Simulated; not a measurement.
# Ge2SbO: a trial structure relaxed, part 2 of 3

The task: take a trial cell of Ge2SbO to zero force and stress.

DFT PBE, scalar-relativistic, plane waves, PAW.

### Step 3. Rough relaxation on the coarse mesh

Input file input.yaml:

```yaml
crystal:
  lattice:
    - [4.32687648, 0.0, 0.0]
    - [0.0, 4.32687648, 0.0]
    - [0.0, 0.0, 3.98064151]
  atoms:
    - { symbol: Ge, position: [0.0, 0.0, 0.0] }
    - { symbol: Ge, position: [0.5, 0.5, 0.5] }
    - { symbol: Sb, position: [0.5, 0.5, 0.0] }
    - { symbol: O, position: [0.0, 0.0, 0.5] }
basis:
  ecutwfc: 420
kpoints:
  mp_grid: { grid: [4, 4, 4] }
hamiltonian:
  xc: pbe
scf:
  occupations: { method: gaussian, width: 0.1 }
  lower_state_search: "off"
output:
  forces: true
  stress: true
  eigenvalues: true
relax:
  adjacent_minimum: "off"
  f_tol: 0.04
  max_steps: 70
  cell: { stress_tol: 0.4 }
```

The run is started by

```sh
$ dft run input.yaml --threads 1 --pin off --max-ram 2560MiB --backend cpu --events-out ev --progress --plain --runs-dir out
```

Output:

```text
Warning: RAYON_NUM_THREADS=1 ignored (pool sized by the plan → 1); use --threads N
Engine: dft, x86_64-unknown-linux-gnu
Pseudopotentials: kind: paw
Pseudopotential: Ge, paw, valence charge 14, recommended cutoff 420 eV (normal), Ge.paw
Pseudopotential: Sb, paw, valence charge 15, recommended cutoff 420 eV (normal), Sb.paw
Pseudopotential: O, paw, valence charge 6, recommended cutoff 420 eV (normal), O.paw
Functional definition: PBE
  parameter kappa = 0.804
  parameter beta = 0.06672455060314922
  exchange = pbe_x(kappa = kappa, mu = beta*pi^2/3)
  correlation = pbe_c(beta = beta)
Crystal: 4 atoms, lattice volume = 74.525 Å³
Basis set: ecut = 420 eV, 1453 PW (Γ), exchange–correlation on 60×60×54 points (8 copies of the dense FFT grid, shifted against one another)
Bands: 30, of which v1, the nominal top of the filled ones, is band 25 counted from 1 (24 counted from 0)
Symmetry: 16 space group operations
Space group: P4/mmm (ITA 123), of the structure as read, at distance tolerance 4.2e-5 Å
k-points: 18 of 64
Non-local potential: Ge, projectors of the file, l = 0: 2, l = 1: 2, l = 2: 3, l = 3: 1
Non-local potential: Sb, projectors of the file, l = 0: 2, l = 1: 2, l = 2: 2, l = 3: 2
Non-local potential: O, projectors of the file, l = 0: 2, l = 1: 2, l = 2: 1
PAW form: soft (Blöchl's): semilocal exchange-correlation on the pseudo side does not see the compensation charge
PAW one-centre angular grid: Ge, 590 points (default); XC on 64 Gauss nodes
PAW one-centre angular grid: Sb, 590 points (default); XC on 64 Gauss nodes
PAW one-centre angular grid: O, 110 points (default); XC on 64 Gauss nodes
Initial density: superposition of atomic densities (neutral atoms: chi_scale 0, normalization atom), corrected by the library's trained network
Initial wavefunctions: pseudopotential atomic-orbital guess
Functional: x = pbe(κ = 0.804, μ = 0.2195149727645171), c = pbe(β = 0.06672455060314922)
SCF iter   1: F=—  HF=-15631.997811 eV  |F-HF|=—  |Δ(HF+E_count)|=         —  Δρ=1.07e-2  dr2=1.73e-1  ethr=1.77e-3  ⟨swp⟩=6.8  Hψ=2413  notcnv=0
preconditioner: auto → LDOS  [insulator: Δε(μ)=0.107 eV  Ē_g=19.766 eV  σ=0.100 eV  W_gap=0.54  n_scr=18 (ndim 8)  ℏωp=26.9 eV  f_vac=0.018  D(μ)=3.32/eV (n_scr^D=26)  ε∞_Penn≈2.8  β→1.0]
SCF iter   2: F=—  HF=-15631.964240 eV  |F-HF|=—  |Δ(HF+E_count)|=   3.36e-2  Δρ=2.53e-3  dr2=2.82e-3  ethr=3.53e-4  ⟨swp⟩=2.0  Hψ=817  notcnv=0  defer=13
SCF iter   3: F=—  HF=-15631.966192 eV  |F-HF|=—  |Δ(HF+E_count)|=   1.95e-3  Δρ=1.23e-3  dr2=1.51e-3  ethr=5.75e-6  ⟨swp⟩=2.0  Hψ=883  notcnv=0  defer=13
SCF iter   4: F=—  HF=-15631.965904 eV  |F-HF|=—  |Δ(HF+E_count)|=   2.87e-4  Δρ=5.17e-4  dr2=1.48e-4  ethr=3.09e-6  ⟨swp⟩=2.0  Hψ=870  notcnv=0  defer=13
SCF iter   5: F=—  HF=-15631.965791 eV  |F-HF|=—  |Δ(HF+E_count)|=   1.14e-4  Δρ=1.27e-4  dr2=1.42e-5  ethr=3.02e-7  ⟨swp⟩=2.0  Hψ=892  notcnv=0  defer=13
SCF iter   6: F=—  HF=-15631.965838 eV  |F-HF|=—  |Δ(HF+E_count)|=   4.75e-5  Δρ=5.87e-5  dr2=3.46e-6  ethr=2.90e-8  ⟨swp⟩=2.7  Hψ=850  notcnv=0  defer=13
SCF iter   7: F=—  HF=-15631.965838 eV  |F-HF|=—  |Δ(HF+E_count)|=   7.07e-8  Δρ=2.86e-5  dr2=7.15e-7  ethr=7.07e-9  ⟨swp⟩=2.1  Hψ=666  notcnv=0  defer=13
SCF iter   8: F=-15631.965838 eV  HF=-15631.965838 eV  |F-HF|=7.06e-8  |Δ(HF+E_count)|=   8.05e-8  Δρ=1.01e-5  dr2=8.74e-8  ethr=2.04e-10  ⟨swp⟩=7.4  Hψ=2180  notcnv=0
SCF 1 converged in 8 iterations: F = -15631.965838 eV  dr2 = 8.74e-8
relax step   1: F+E_penalty+E_count = -15631.96583791 eV  Δ(F+E_penalty+E_count) = +0.000e0 eV  max|allowed force component| = 2.753e-28 eV/Å  Δτ_max = 0.0000 Å  P = +44.877 GPa  Ω = 74.525 Å³  (8 SCF iters, dr2 threshold 1.00e-7 eV, accepted)
Crystal: 4 atoms, lattice volume = 78.458 Å³
Basis set: ecut = 420 eV, 1525 PW (Γ), exchange–correlation on 60×60×54 points (8 copies of the dense FFT grid, shifted against one another)
Initial density: handed on by an earlier stage of this run
Initial wavefunctions: those handed on with the density
iter 1 solved again at ethr=4.48e-4 eV; its pass at ethr=3.10e-3 eV (dr2=2.20e-1 eV) is discarded
SCF iter   1: F=—  HF=-15634.342258 eV  |F-HF|=—  |Δ(HF+E_count)|=         —  Δρ=1.02e-2  dr2=2.23e-1  ethr=4.48e-4  ⟨swp⟩=1.1  Hψ=2830  notcnv=0
preconditioner: auto → LDOS  [insulator: Δε(μ)=0.133 eV  Ē_g=19.429 eV  σ=0.100 eV  W_gap=0.57  n_scr=18 (ndim 8)  ℏωp=26.2 eV  f_vac=0.018  D(μ)=1.29/eV (n_scr^D=6)  ε∞_Penn≈2.8  β→1.0]
SCF iter   2: F=—  HF=-15634.296967 eV  |F-HF|=—  |Δ(HF+E_count)|=   4.53e-2  Δρ=4.23e-3  dr2=2.53e-2  ethr=4.48e-4  ⟨swp⟩=2.7  Hψ=815  notcnv=0
SCF iter   3: F=—  HF=-15634.293422 eV  |F-HF|=—  |Δ(HF+E_count)|=   3.55e-3  Δρ=1.48e-3  dr2=1.51e-3  ethr=5.16e-5  ⟨swp⟩=2.1  Hψ=1066  notcnv=0  defer=3
SCF iter   4: F=—  HF=-15634.292740 eV  |F-HF|=—  |Δ(HF+E_count)|=   6.82e-4  Δρ=2.97e-4  dr2=4.68e-5  ethr=3.08e-6  ⟨swp⟩=2.0  Hψ=857  notcnv=0  defer=3
SCF iter   5: F=—  HF=-15634.292696 eV  |F-HF|=—  |Δ(HF+E_count)|=   4.46e-5  Δρ=1.43e-4  dr2=1.80e-5  ethr=9.55e-8  ⟨swp⟩=2.0  Hψ=883  notcnv=0  defer=3
SCF iter   6: F=—  HF=-15634.292695 eV  |F-HF|=—  |Δ(HF+E_count)|=   7.72e-7  Δρ=4.06e-5  dr2=8.88e-7  ethr=3.66e-8  ⟨swp⟩=2.0  Hψ=624  notcnv=0  defer=3
SCF iter   7: F=-15634.292695 eV  HF=-15634.292695 eV  |F-HF|=5.02e-10  |Δ(HF+E_count)|=   4.08e-7  Δρ=4.02e-6  dr2=1.60e-8  ethr=8.16e-10  ⟨swp⟩=8.3  Hψ=2322  notcnv=0
SCF 2 converged in 7 iterations: F = -15634.292695 eV  dr2 = 1.60e-8
relax step   2: F+E_penalty+E_count = -15634.29269541 eV  Δ(F+E_penalty+E_count) = -2.327e0 eV  max|allowed force component| = 1.672e-28 eV/Å  Δτ_max = 0.0000 Å  P = +26.395 GPa  Ω = 78.458 Å³  energy of the carried Pulay correction = -5.002e-3 eV  (7 SCF iters, dr2 threshold 4.00e-7 eV, accepted)
Crystal: 4 atoms, lattice volume = 81.188 Å³
Basis set: ecut = 420 eV, 1575 PW (Γ), exchange–correlation on 60×60×54 points (8 copies of the dense FFT grid, shifted against one another)
iter 1 solved again at ethr=1.97e-4 eV; its pass at ethr=3.10e-3 eV (dr2=9.65e-2 eV) is discarded
SCF iter   1: F=—  HF=-15635.797710 eV  |F-HF|=—  |Δ(HF+E_count)|=         —  Δρ=8.37e-3  dr2=9.90e-2  ethr=1.97e-4  ⟨swp⟩=1.0  Hψ=2717  notcnv=0
preconditioner: auto → LDOS  [metal: Δε(μ)=0.080 eV  Ē_g=19.127 eV  σ=0.100 eV  W_gap=0.41  n_scr=18 (ndim 8)  ℏωp=25.7 eV  f_vac=0.016  D(μ)=2.09/eV (n_scr^D=18)  β→1.0]
SCF iter   2: F=—  HF=-15635.777378 eV  |F-HF|=—  |Δ(HF+E_count)|=   2.03e-2  Δρ=3.17e-3  dr2=1.05e-2  ethr=1.97e-4  ⟨swp⟩=2.0  Hψ=770  notcnv=0
SCF iter   3: F=—  HF=-15635.776312 eV  |F-HF|=—  |Δ(HF+E_count)|=   1.07e-3  Δρ=1.18e-3  dr2=1.23e-3  ethr=2.14e-5  ⟨swp⟩=2.1  Hψ=707  notcnv=0
SCF iter   4: F=—  HF=-15635.776123 eV  |F-HF|=—  |Δ(HF+E_count)|=   1.89e-4  Δρ=4.68e-4  dr2=1.32e-4  ethr=2.50e-6  ⟨swp⟩=2.0  Hψ=810  notcnv=0
SCF iter   5: F=—  HF=-15635.775784 eV  |F-HF|=—  |Δ(HF+E_count)|=   3.39e-4  Δρ=8.47e-5  dr2=4.26e-6  ethr=2.70e-7  ⟨swp⟩=2.0  Hψ=789  notcnv=0
SCF iter   6: F=-15635.775788 eV  HF=-15635.775788 eV  |F-HF|=1.44e-7  |Δ(HF+E_count)|=   3.95e-6  Δρ=1.72e-5  dr2=1.80e-7  ethr=8.16e-10  ⟨swp⟩=7.3  Hψ=2581  notcnv=0
SCF 3 converged in 6 iterations: F = -15635.775788 eV  dr2 = 1.80e-7
relax step   3: F+E_penalty+E_count = -15635.77578811 eV  Δ(F+E_penalty+E_count) = -1.483e0 eV  max|allowed force component| = 4.881e-30 eV/Å  Δτ_max = 0.0000 Å  P = +14.548 GPa  Ω = 81.188 Å³  energy of the carried Pulay correction = -8.214e-3 eV  (6 SCF iters, dr2 threshold 4.00e-7 eV, accepted)
[... from here on, the SCF cycles and remarks between the steps are left out ...]
relax step   4: F+E_penalty+E_count = -15636.89176718 eV  Δ(F+E_penalty+E_count) = -1.116e0 eV  max|allowed force component| = 4.782e-30 eV/Å  Δτ_max = 0.0000 Å  P = +8.291 GPa  Ω = 80.466 Å³  energy of the carried Pulay correction = -6.958e-3 eV  (7 SCF iters, dr2 threshold 4.00e-7 eV, accepted)
relax step   5: F+E_penalty+E_count = -15637.62781436 eV  Δ(F+E_penalty+E_count) = -7.360e-1 eV  max|allowed force component| = 2.221e-29 eV/Å  Δτ_max = 0.0000 Å  P = +4.351 GPa  Ω = 79.819 Å³  energy of the carried Pulay correction = -5.799e-3 eV  (7 SCF iters, dr2 threshold 4.00e-7 eV, accepted)
relax step   6: F+E_penalty+E_count = -15638.08393797 eV  Δ(F+E_penalty+E_count) = -4.561e-1 eV  max|allowed force component| = 9.466e-30 eV/Å  Δτ_max = 0.0000 Å  P = +0.705 GPa  Ω = 78.292 Å³  energy of the carried Pulay correction = -3.477e-3 eV  (7 SCF iters, dr2 threshold 4.00e-7 eV, accepted)
relax step   7: F+E_penalty+E_count = -15638.16625143 eV  Δ(F+E_penalty+E_count) = -8.231e-2 eV  max|allowed force component| = 2.057e-29 eV/Å  Δτ_max = 0.0000 Å  P = +0.521 GPa  Ω = 75.678 Å³  energy of the carried Pulay correction = +2.337e-4 eV  (7 SCF iters, dr2 threshold 4.00e-7 eV, accepted)
relax step   8: F+E_penalty+E_count = -15638.16903165 eV  Δ(F+E_penalty+E_count) = -2.780e-3 eV  max|allowed force component| = 2.189e-29 eV/Å  Δτ_max = 0.0000 Å  P = +0.073 GPa  Ω = 76.334 Å³  energy of the carried Pulay correction = -6.751e-4 eV  (6 SCF iters, dr2 threshold 4.00e-7 eV, accepted)
relax step   9: F+E_penalty+E_count = -15638.45258022 eV  Δ(F+E_penalty+E_count) = -2.835e-1 eV  max|allowed force component| = 1.588e-29 eV/Å  Δτ_max = 0.0000 Å  P = +4.102 GPa  Ω = 76.334 Å³  stress off target by 1.10e1 GPa  SCF on the basis re-selected at this cell (its energy is not comparable with the rows above)  (9 SCF iters)
relax step  10: F+E_penalty+E_count = -15638.55210331 eV  Δ(F+E_penalty+E_count) = -9.952e-2 eV  max|allowed force component| = 1.933e-29 eV/Å  Δτ_max = 0.0000 Å  P = +1.111 GPa  Ω = 78.714 Å³  energy of the carried Pulay correction = -3.158e-3 eV  (7 SCF iters, dr2 threshold 4.00e-7 eV, accepted)
relax step  11: F+E_penalty+E_count = -15638.58051188 eV  Δ(F+E_penalty+E_count) = -2.841e-2 eV  max|allowed force component| = 2.055e-29 eV/Å  Δτ_max = 0.0000 Å  P = -0.212 GPa  Ω = 79.696 Å³  energy of the carried Pulay correction = -4.640e-3 eV  (7 SCF iters, dr2 threshold 4.00e-7 eV, accepted)
relax step  12: F+E_penalty+E_count = -15638.58296935 eV  Δ(F+E_penalty+E_count) = -2.457e-3 eV  max|allowed force component| = 1.893e-29 eV/Å  Δτ_max = 0.0000 Å  P = -0.089 GPa  Ω = 79.532 Å³  energy of the carried Pulay correction = -4.336e-3 eV  (6 SCF iters, dr2 threshold 4.00e-7 eV, accepted)
relax step  13: F+E_penalty+E_count = -15638.54826615 eV  Δ(F+E_penalty+E_count) = +3.470e-2 eV  max|allowed force component| = 4.758e-30 eV/Å  Δτ_max = 0.0000 Å  P = +0.575 GPa  Ω = 78.996 Å³  energy of the carried Pulay correction = -3.310e-3 eV  (9 SCF iters, rejected (line search))
relax step  14: F+E_penalty+E_count = -15638.58402294 eV  Δ(F+E_penalty+E_count) = -1.054e-3 eV  max|allowed force component| = 3.126e-29 eV/Å  Δτ_max = 0.0000 Å  P = -0.041 GPa  Ω = 79.471 Å³  energy of the carried Pulay correction = -4.218e-3 eV  (9 SCF iters, accepted)
relax step  15: F+E_penalty+E_count = -15638.59222837 eV  Δ(F+E_penalty+E_count) = -8.205e-3 eV  max|allowed force component| = 2.899e-29 eV/Å  Δτ_max = 0.0000 Å  P = +0.025 GPa  Ω = 79.471 Å³  stress off target by 4.94e-1 GPa  SCF on the basis re-selected at this cell (its energy is not comparable with the rows above)  (6 SCF iters)
relax step  16: F+E_penalty+E_count = -15638.59287381 eV  Δ(F+E_penalty+E_count) = -6.454e-4 eV  max|allowed force component| = 1.334e-28 eV/Å  Δτ_max = 0.0000 Å  P = +0.073 GPa  Ω = 79.444 Å³  energy of the carried Pulay correction = +4.122e-5 eV  (6 SCF iters, dr2 threshold 4.00e-7 eV, accepted)
iter 1 solved again at ethr=3.76e-7 eV; its pass at ethr=3.10e-3 eV (dr2=1.84e-4 eV) is discarded
SCF iter   1: F=—  HF=-15638.592551 eV  |F-HF|=—  |Δ(HF+E_count)|=         —  Δρ=2.12e-4  dr2=8.17e-7  ethr=3.76e-7  ⟨swp⟩=2.9  Hψ=3521  notcnv=0
preconditioner: auto → Kerker (q_TF=auto, 2.517 Å⁻¹)  [metal: Δε(μ)=0.031 eV  Ē_g=18.769 eV  σ=0.100 eV  W_gap=0.17  n_scr=20 (ndim 8)  ℏωp=26.0 eV  f_vac=0.000  D(μ)=3.62/eV (n_scr^D=36)]
SCF iter   2: F=—  HF=-15638.592846 eV  |F-HF|=—  |Δ(HF+E_count)|=   2.95e-4  Δρ=1.08e-4  dr2=2.03e-7  ethr=1.67e-9  ⟨swp⟩=2.6  Hψ=992  notcnv=0
SCF iter   3: F=—  HF=-15638.592959 eV  |F-HF|=—  |Δ(HF+E_count)|=   1.13e-4  Δρ=5.45e-6  dr2=2.79e-9  ethr=4.14e-10  ⟨swp⟩=2.0  Hψ=708  notcnv=0
iter 4 did not close the SCF: its close was put off for the readings that it lacked (scf_convergence_deferred on its scf_iter line)
SCF iter   4: F=-15638.592959 eV  HF=-15638.592959 eV  |F-HF|=3.85e-9  |Δ(HF+E_count)|=   2.19e-7  Δρ=1.14e-6  dr2=4.78e-10  ethr=5.70e-12  ⟨swp⟩=2.0  Hψ=894  notcnv=0
iter 5 did not close the SCF: its close was put off for the readings that it lacked (scf_convergence_deferred on its scf_iter line)
SCF iter   5: F=-15638.592959 eV  HF=-15638.592959 eV  |F-HF|=6.55e-11  |Δ(HF+E_count)|=   4.18e-9  Δρ=4.68e-7  dr2=1.65e-10  ethr=1.00e-12  ⟨swp⟩=2.0  Hψ=848  notcnv=0
SCF iter   6: F=-15638.592959 eV  HF=-15638.592959 eV  |F-HF|=1.82e-12  |Δ(HF+E_count)|=  1.09e-10  Δρ=1.08e-7  dr2=1.13e-11  ethr=1.00e-12  ⟨swp⟩=1.6  Hψ=1583  notcnv=0
SCF 17 converged in 6 iterations: F = -15638.592959 eV  dr2 = 1.13e-11
relax step  17: F+E_penalty+E_count = -15638.59295919 eV  Δ(F+E_penalty+E_count) = -8.538e-5 eV  max|allowed force component| = 6.937e-29 eV/Å  Δτ_max = 0.0000 Å  P = +0.074 GPa  Ω = 79.444 Å³  stress off target by 2.00e-1 GPa  SCF on the basis re-selected at this cell (its energy is not comparable with the rows above)  (6 SCF iters)
basis re-selected at this cell: Δ(F+E_penalty+E_count) = -8.538e-5 eV, ΔP = +0.001 GPa vs the last step (what re-selecting the basis moved, of the pressure what is left beyond the Pulay correction that the steps carried, after the strain that the cell walked since its last selection, with what the two solves' SCF thresholds leave and, on support functions, any second-order correction that the steps lacked; it is no measure of the basis error at this ecutwfc). This SCF's stress stands 2.00e-1 GPa from its target on what of the cell is left free (relax.cell.stress_tol is 4.00e-1 GPa) and its largest allowed force component is 6.94e-29 eV/Å (relax.f_tol is 4.00e-2 eV/Å): within both
SCF converged after 6 iterations
Free energy (F): -15638.592959 eV
Harris-Foulkes:  -15638.592959 eV  (|F-HF|=1.82e-12)
Internal energy: -15638.574836 eV  (E = F + TS)
E sigma→0 (E₀):  -15638.583897 eV
Entropy (-TS):   -0.018124 eV (-4.531 meV/atom)
Fermi energy:    9.196749 eV
--- Per-component energies (eV) ---
  E_band       = -453.889344
  E_kinetic    = 596.343958
  E_local      = -6455.086195  (includes V_loc(G=0)·N_el)
  E_nonlocal   = 1240.951693
  E_hartree    = 2811.002751
  E_xc         = -361.602897
  E_vxc        = -316.920184  (∫ρ·V_xc dr)
  E_paw        = -8764.716130  (= ΣΔE_a)
  E_vpaw       = -1141.187052  (= ΣTr[D̂ρ^β])
  E_aug_tail   = 0.002808  (compensation charges beyond the density's cutoff)
  E_ewald      = -4705.470823
  E_smearing   = -0.018124  (= −TS)
  E_closure    = -0.000000  (closes the sum)
  Σ components = -15638.592959   (vs F -15638.592959, Δ=0.00e0)
--- Forces (eV/Å), atoms counted from 1 ---
  atom   1  Ge     0.00000000    -0.00000000     0.00000000
  atom   2  Ge     0.00000000     0.00000000     0.00000000
  atom   3  Sb     0.00000000     0.00000000     0.00000000
  atom   4  O      0.00000000    -0.00000000     0.00000000
  max |Σ_I F_I| component: 2.27e-28 eV/Å
--- Stress (GPa, compression-positive) ---
        0.199621       0.000000       0.000000
        0.000000       0.199621       0.000000
        0.000000       0.000000      -0.178040
  P = ⅓ Tr σ = 0.0737 GPa (0.737 kbar)
--- Band table (eV; the first three rows and the last of 18) ---
  k-point 0: bands = ["-20.0698", "-20.0649", "-20.0500", "-20.0223", "-20.0223", "-15.8125", "-15.7887", "-15.7887", "-15.7547", "-15.7535", "-15.7464", "-15.7300", "-15.6878", "-15.6878", "-15.6833", "-7.5356", "-3.4561", "2.0672", "3.5172", "5.9856", "5.9856", "6.3548", "7.5956", "7.5956", "7.6093", "12.4685", "12.5932", "13.2755", "13.2755", "16.7843"]
  k-point 1: bands = ["-20.0670", "-20.0649", "-20.0500", "-20.0221", "-20.0221", "-15.8117", "-15.7886", "-15.7886", "-15.7545", "-15.7535", "-15.7466", "-15.7301", "-15.6885", "-15.6885", "-15.6871", "-7.5106", "-3.4860", "1.2428", "4.9121", "5.7465", "6.1901", "6.1901", "7.3248", "7.3248", "8.8047", "11.5656", "12.6082", "13.0610", "13.0610", "15.8032"]
  k-point 2: bands = ["-20.0649", "-20.0642", "-20.0500", "-20.0219", "-20.0219", "-15.8108", "-15.7886", "-15.7886", "-15.7543", "-15.7534", "-15.7468", "-15.7302", "-15.6910", "-15.6891", "-15.6891", "-7.4849", "-3.5182", "0.8073", "5.0185", "6.6983", "6.6983", "6.7502", "6.7502", "7.2067", "8.3551", "11.9394", "12.7799", "12.9054", "12.9054", "13.3555"]
  k-point 17: bands = ["-20.0756", "-20.0520", "-20.0268", "-20.0268", "-20.0164", "-15.7979", "-15.7904", "-15.7904", "-15.7827", "-15.7436", "-15.7379", "-15.7364", "-15.6910", "-15.6910", "-15.6864", "-7.2472", "-0.0605", "1.3125", "1.3921", "3.5566", "3.5566", "5.3502", "5.3502", "7.7807", "10.5191", "11.3566", "11.7976", "11.8509", "11.8509", "17.2161"]
--- Relaxed structure (14 steps of the walk, 13 accepted, 3 SCFs on fresh bases) ---
  F+E_penalty+E_count = -15638.59295919 eV   max|allowed force component| = 6.937e-29 eV/Å   (the final SCF, on the basis selected at the relaxed cell)
  cell:  # Å, volume = 79.4438 Å³
    - [3.8220073593992487, -2.277257473355987e-33, 0.0]
    - [-2.277257473355987e-33, 3.8220073593992487, 0.0]
    - [0.0, 0.0, 5.438472190119194]
  atoms:
    - { symbol: Ge, position: [-6.797387570617464e-35, -1.7889649348540597e-36, 0.0] }
    - { symbol: Ge, position: [0.49999999999999994, 0.49999999999999994, 0.49999999999999994] }
    - { symbol: Sb, position: [0.49999999999999994, 0.49999999999999994, 0.0] }
    - { symbol: O, position: [-7.629928655334283e-36, -1.234752563236401e-36, 0.49999999999999994] }
```

Wall time 63 s (1 thread of Intel Xeon Platinum 8259CL at 2.50GHz (Skylake/Cascade Lake), shared host); peak memory 0.45 GiB.

Step by step:

```csv
step,energy from step 1 (eV/cell),largest force component (eV/Å),pressure (GPa),volume (Å³)
1,0.0000,0.0000,44.88,74.53
2,-2.3269,0.0000,26.40,78.46
3,-3.8100,0.0000,14.55,81.19
4,-4.9259,0.0000,8.29,80.47
5,-5.6620,0.0000,4.35,79.82
6,-6.1181,0.0000,0.70,78.29
7,-6.2004,0.0000,0.52,75.68
8,-6.2032,0.0000,0.07,76.33
9,-6.4867,0.0000,4.10,76.33
10,-6.5863,0.0000,1.11,78.71
11,-6.6147,0.0000,-0.21,79.70
12,-6.6171,0.0000,-0.09,79.53
13,-6.5824,0.0000,0.57,79.00
14,-6.6182,0.0000,-0.04,79.47
15,-6.6264,0.0000,0.03,79.47
16,-6.6270,0.0000,0.07,79.44
17,-6.6271,0.0000,0.07,79.44
```

Step 1 is the start. Steps 9, 15, 17 each repeat the geometry before them on a plane-wave basis chosen anew, so the energy can jump there without any move. Step 13 was tried and not accepted.

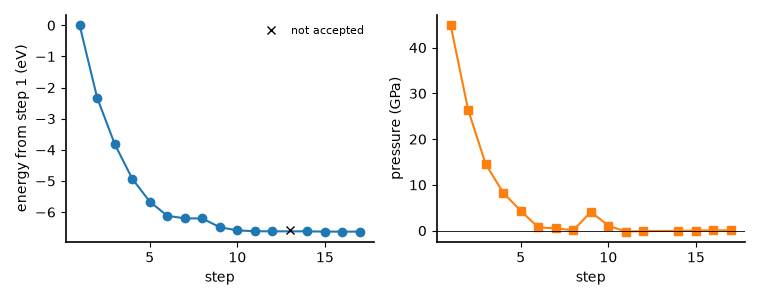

Energy and pressure along the relaxation.

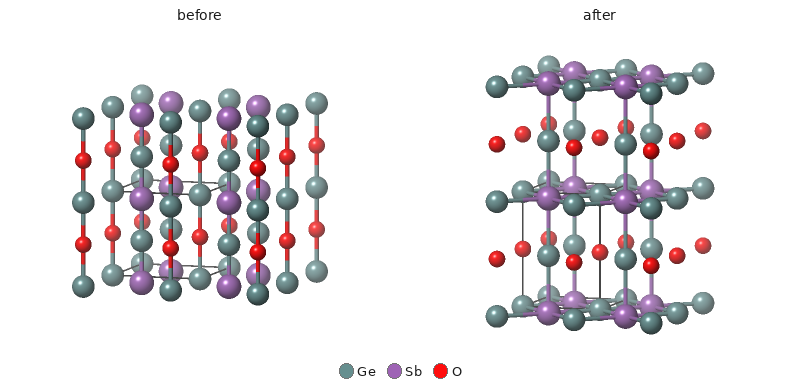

Before and after, at one scale.

|  | before | after | change |
| --- | --- | --- | --- |
| a (Å) | 4.327 | 3.822 | -11.7 % |
| b (Å) | 4.327 | 3.822 | -11.7 % |
| c (Å) | 3.981 | 5.438 | +36.6 % |
| volume (Å³/atom) | 18.63 | 19.86 | +6.6 % |
| shortest distance (Å) | 1.990 | 2.703 | +35.8 % |
| space group (0.01 Å) | P4/mmm | P4/mmm | same |

The run keeps the 16 symmetry operations of the start, so it could not have lowered the symmetry.

(Continued in part 3 of 3.)
